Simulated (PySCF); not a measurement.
# CHF₃ (charge +1): geometry relaxation (part 1 of 2)

- system: CHF₃, charge +1, multiplicity 2
- method: B3LYP/6-31G*, UKS (PySCF 2.14.0)

The atoms were displaced at random from an optimised geometry. The geometry is that of the parent species in another charge or spin state. Figures and captions count atoms from 1; the log counts them from 0 in places.

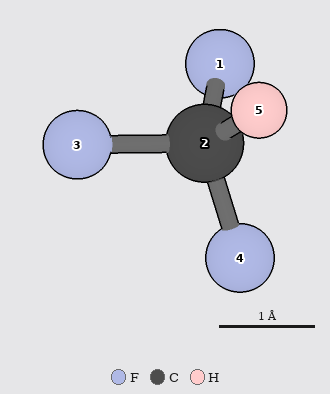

*The input geometry (ball-and-stick view, seen at a tilt; atoms are numbered from 1 in the order of the input).*

Bond lengths as drawn: C–F 1.31 to 1.39 Å and C–H 1.15 Å.

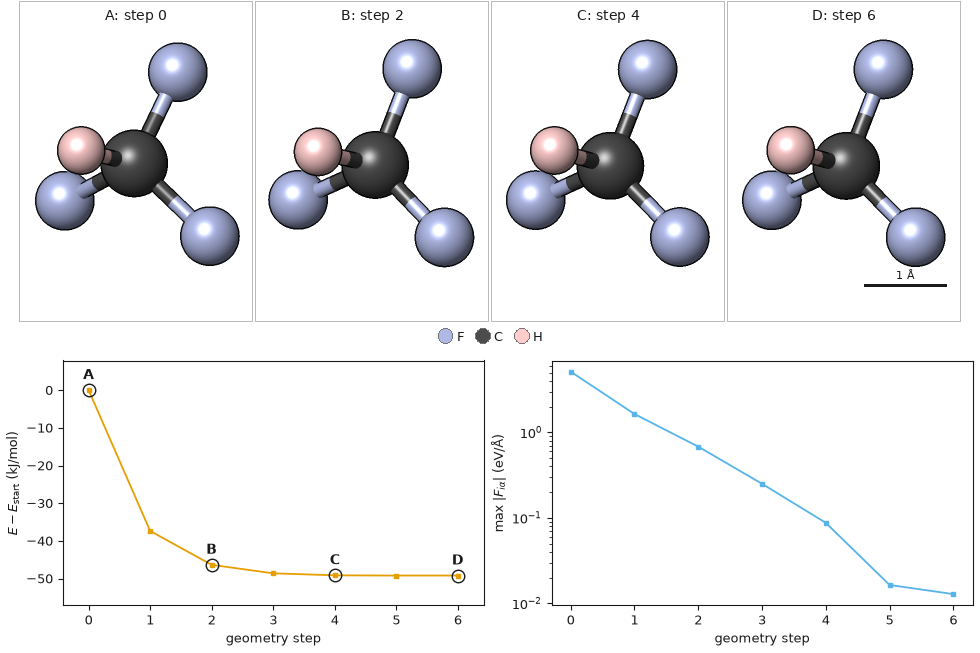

*Frames of the relaxation (ball-and-stick view, seen at a tilt) above the curves, on which the letters mark them (steps are counted from 0).*

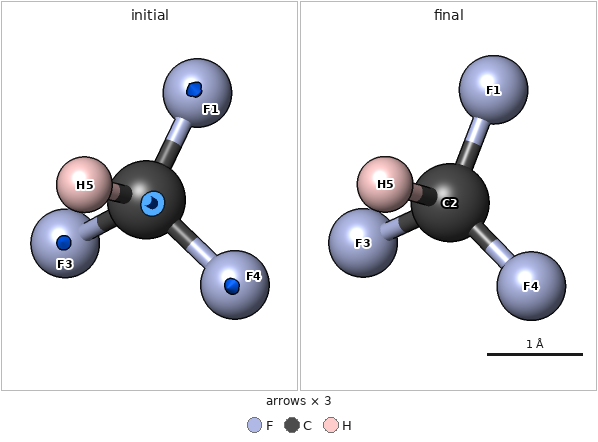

*Before (left) and after (right) the relaxation, at one scale (ball-and-stick view, seen at a tilt). The blue arrows give the displacements, magnified 3 times.*

The energy falls by 49.2 kJ/mol in 6 geometry steps. The largest force component goes from 5.1 to 0.013 eV/Å. The largest move after the best rigid fit is that of C2, 0.15 Å. Largest moves by element: C 0.15 Å, F 0.06 Å, H 0.02 Å. Among the contacts that change: C2–H5 1.150 → 1.281 Å, C2–F3 1.386 → 1.293 Å, C2–F4 1.312 → 1.292 Å. Among the angles that change: F1–C2–H5 111.2° → 101.1°, F1–C2–F3 108.7° → 116.4°, F1–C2–F4 110.3° → 116.4°. (Atoms are counted from 1 in the order of the input.)

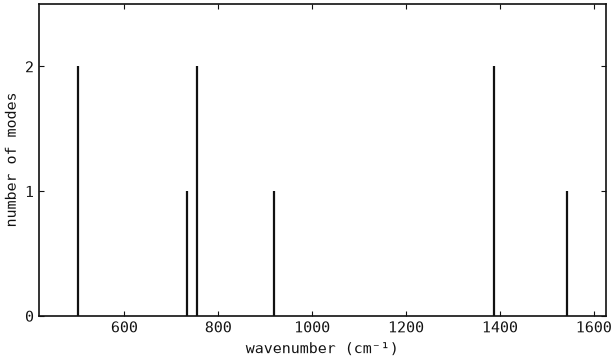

*Harmonic vibrational wavenumbers from the force constants; neighbouring modes closer than 5 cm⁻¹ are counted in one stick.*

9 modes from 501 to 1542 cm⁻¹, none imaginary.

The input and output of the run follow.

**Input (calc.py)**
```python
from pyscf import gto, dft, symm
from pyscf.hessian import thermo
from pyscf.geomopt.geometric_solver import kernel as optimise

mol = gto.M(
    atom='''
F   -0.657109  -0.330023   1.083664
C   -0.017241   0.044776   0.005560
F    1.091696  -0.770079  -0.158040
F   -0.796386  -0.059592  -1.045337
H    0.388461   1.115631   0.112903
''',
    max_memory=1860,
    basis='6-31g*',
    charge=1,
    verbose=3,
    spin=1,
)

calc0 = dft.UKS(mol)
calc0.xc = 'b3lyp'
calc0.grids.level = 4
calc0.conv_tol = 1e-10
calc0 = calc0.newton()
converged, mol_eq = optimise(calc0, maxsteps=80)
print('converged:', converged)
print(mol_eq.tostring())

calc0.reset(mol_eq)
mol = mol_eq
calc0.kernel()
e_tot = calc0.e_tot
print('E(%s) = %.9f' % ('B3LYP', e_tot))
hess = calc0.Hessian().kernel()
modes = thermo.harmonic_analysis(mol, hess)
thermo.dump_normal_mode(mol, modes)
symm.geom.TOLERANCE = 1e-3  # for the symmetry number
th = thermo.thermo(calc0, modes['freq_au'], 298.15, 101325)
thermo.dump_thermo(mol, th)
```

Launched with:
```bash
OMP_NUM_THREADS=1 python calc.py
```

**Log**
```
#|     Arguments passed to driver run_optimizer():      |#
customengine              <pyscf.geomopt.geometric_solver.PySCFEngine object>
maxiter                   80
----------------------------------------------------------
Custom engine selected.
Bonds will be generated from interatomic distances less than 1.20 times sum of covalent radii
15 internal coordinates being used (instead of 15 Cartesians)
Internal coordinate system (atoms numbered from 1):
Distance 1-2
Distance 2-3
Distance 2-4
Distance 2-5
Angle 1-2-3
Angle 1-2-4
Angle 1-2-5
Angle 3-2-4
Angle 3-2-5
Angle 4-2-5
Translation-X 1-5
Translation-Y 1-5
Translation-Z 1-5
Rotation-A 1-5
Rotation-B 1-5
Rotation-C 1-5
<class 'geometric.internal.Distance'> : 4
<class 'geometric.internal.Angle'> : 6
<class 'geometric.internal.TranslationX'> : 1
<class 'geometric.internal.TranslationY'> : 1
<class 'geometric.internal.TranslationZ'> : 1
<class 'geometric.internal.RotationA'> : 1
<class 'geometric.internal.RotationB'> : 1
<class 'geometric.internal.RotationC'> : 1
> ===== Optimization Info: ====
> Job type: Energy minimization
> Maximum number of optimization cycles: 80
> Initial / maximum trust radius (Angstrom): 0.100 / 0.300
> Convergence Criteria:
> Will converge when all 5 criteria are reached:
>  |Delta-E| < 1.00e-06
>  RMS-Grad  < 3.00e-04
>  Max-Grad  < 4.50e-04
>  RMS-Disp  < 1.20e-03
>  Max-Disp  < 1.80e-03
> === End Optimization Info ===

Geometry optimization cycle 1
Cartesian coordinates (Angstrom)
 Atom        New coordinates             dX        dY        dZ
   F  -0.657109  -0.330023   1.083664    0.000000  0.000000  0.000000
   C  -0.017241   0.044776   0.005560    0.000000  0.000000  0.000000
   F   1.091696  -0.770079  -0.158040    0.000000  0.000000  0.000000
   F  -0.796386  -0.059592  -1.045337    0.000000  0.000000  0.000000
   H   0.388461   1.115631   0.112903    0.000000  0.000000  0.000000

WARN: Mole.unit (angstrom) is changed to Bohr

WARN: HOMO -0.390276048492293 >= LUMO -0.390276048492293

converged SCF energy = -337.714538077035  <S^2> = 0.75489688  2S+1 = 2.0048909
--------------- SecondOrderUKS_Scanner gradients ---------------
         x                y                z
0 F    -0.0059940777    -0.0236044470    -0.0080622155
1 C     0.0138850844     0.0998152311     0.0118262429
2 F     0.0096811204    -0.0384754421    -0.0035708808
3 F    -0.0086986785    -0.0241691590     0.0008206596
4 H    -0.0088838943    -0.0135800767    -0.0009878428
----------------------------------------------
cycle 1: E = -337.714538077  dE = -337.715  norm(grad) = 0.116041
Step    0 : Gradient = 5.190e-02/1.015e-01 (rms/max) Energy = -337.7145380770
Hessian Eigenvalues: 5.00000e-02 5.00000e-02 5.00000e-02 ... 4.80537e-01 6.38687e-01 6.48826e-01

Geometry optimization cycle 2
Cartesian coordinates (Angstrom)
 Atom        New coordinates             dX        dY        dZ
   F  -0.658338  -0.265470   1.138712   -0.001229  0.064553  0.055048
   C  -0.056349  -0.073094  -0.004334   -0.039108 -0.117870 -0.009894
   F   1.139347  -0.688605  -0.157340    0.047651  0.081474  0.000700
   F  -0.794440   0.013021  -1.079827    0.001946  0.072613 -0.034490
   H   0.379577   1.015360   0.100606   -0.008884 -0.100271 -0.012297
converged SCF energy = -337.728773862471  <S^2> = 0.75375541  2S+1 = 2.0037519
--------------- SecondOrderUKS_Scanner gradients ---------------
         x                y                z
0 F    -0.0054872129     0.0018676415     0.0169324058
1 C    -0.0125769480     0.0217634610     0.0041736451
2 F     0.0318975609    -0.0105717122    -0.0036564704
3 F    -0.0071728483     0.0059380465    -0.0153528249
4 H    -0.0066566141    -0.0189927769    -0.0020995408
----------------------------------------------
cycle 2: E = -337.728773862  dE = -0.0142358  norm(grad) = 0.0533292
Step    1 : Displace = 9.837e-02/1.247e-01 (rms/max) Trust = 1.000e-01 (=) Grad = 2.385e-02/3.380e-02 (rms/max) E (change) = -337.7287738625 (-1.424e-02) Quality = 0.880
Hessian Eigenvalues: 5.00000e-02 5.00000e-02 5.00000e-02 ... 4.86043e-01 6.41643e-01 6.67786e-01

Geometry optimization cycle 3
Cartesian coordinates (Angstrom)
 Atom        New coordinates             dX        dY        dZ
   F  -0.653477  -0.279922   1.120265    0.004861 -0.014452 -0.018447
   C  -0.050263  -0.076182  -0.005391    0.006086 -0.003088 -0.001057
   F   1.105254  -0.685478  -0.155130   -0.034093  0.003126  0.002210
   F  -0.787239  -0.006557  -1.066353    0.007201 -0.019578  0.013475
   H   0.395419   1.049242   0.104349    0.015842  0.033882  0.003743
converged SCF energy = -337.732195785121  <S^2> = 0.75359957  2S+1 = 2.0035963
--------------- SecondOrderUKS_Scanner gradients ---------------
         x                y                z
0 F     0.0002927037    -0.0006772004     0.0028361937
1 C    -0.0056604135     0.0132448180     0.0024986912
2 F     0.0064617633    -0.0007644673    -0.0009362566
3 F     0.0004841141    -0.0000149100    -0.0029005603
4 H    -0.0015656634    -0.0117801186    -0.0015099712
----------------------------------------------
cycle 3: E = -337.732195785  dE = -0.00342192  norm(grad) = 0.0204368
Step    2 : Displace = 2.765e-02/3.772e-02 (rms/max) Trust = 1.414e-01 (+) Grad = 9.140e-03/1.462e-02 (rms/max) E (change) = -337.7321957851 (-3.422e-03) Quality = 1.305
Hessian Eigenvalues: 4.99998e-02 5.00000e-02 5.00000e-02 ... 4.89781e-01 6.42980e-01 6.79999e-01

Geometry optimization cycle 4
Cartesian coordinates (Angstrom)
 Atom        New coordinates             dX        dY        dZ
   F  -0.650226  -0.280169   1.109638    0.003251 -0.000247 -0.010627
   C  -0.039134  -0.089346  -0.008638    0.011129 -0.013163 -0.003247
   F   1.095265  -0.702435  -0.155102   -0.009989 -0.016957  0.000027
   F  -0.784730  -0.010074  -1.057191    0.002509 -0.003517  0.009161
   H   0.387603   1.082548   0.109834   -0.007815  0.033306  0.005485
converged SCF energy = -337.733054727409  <S^2> = 0.75355254  2S+1 = 2.0035494
--------------- SecondOrderUKS_Scanner gradients ---------------
         x                y                z
0 F     0.0013407766    -0.0002542240    -0.0040216221
1 C    -0.0016727418     0.0047940863     0.0009242797
2 F    -0.0012006066     0.0014564188     0.0002992226
3 F     0.0015938492    -0.0011239459     0.0034106438
4 H    -0.0000433154    -0.0048685019    -0.0006200782
----------------------------------------------
cycle 4: E = -337.733054727  dE = -0.000858942  norm(grad) = 0.00937274
Step    3 : Displace = 2.060e-02/3.453e-02 (rms/max) Trust = 2.000e-01 (+) Grad = 4.192e-03/5.161e-03 (rms/max) E (change) = -337.7330547274 (-8.589e-04) Quality = 1.224
Hessian Eigenvalues: 4.99959e-02 5.00000e-02 5.00000e-02 ... 5.03462e-01 6.43223e-01 7.67700e-01

Geometry optimization cycle 5
Cartesian coordinates (Angstrom)
 Atom        New coordinates             dX        dY        dZ
   F  -0.646435  -0.278167   1.112321    0.003791  0.002002  0.002683
   C  -0.034889  -0.097607  -0.010008    0.004245 -0.008261 -0.001370
   F   1.091864  -0.716234  -0.156291   -0.003401 -0.013799 -0.001189
   F  -0.781001  -0.008629  -1.059784    0.003730  0.001445 -0.002592
   H   0.377848   1.100793   0.112946   -0.009755  0.018245  0.003111
converged SCF energy = -337.733255551089  <S^2> = 0.75355493  2S+1 = 2.0035518
```

Run time: the PySCF run behind this (5 atoms in its input) took 4.1 min of wall time on one thread of Arm Neoverse V2. The host was shared with other jobs, which can slow a run.
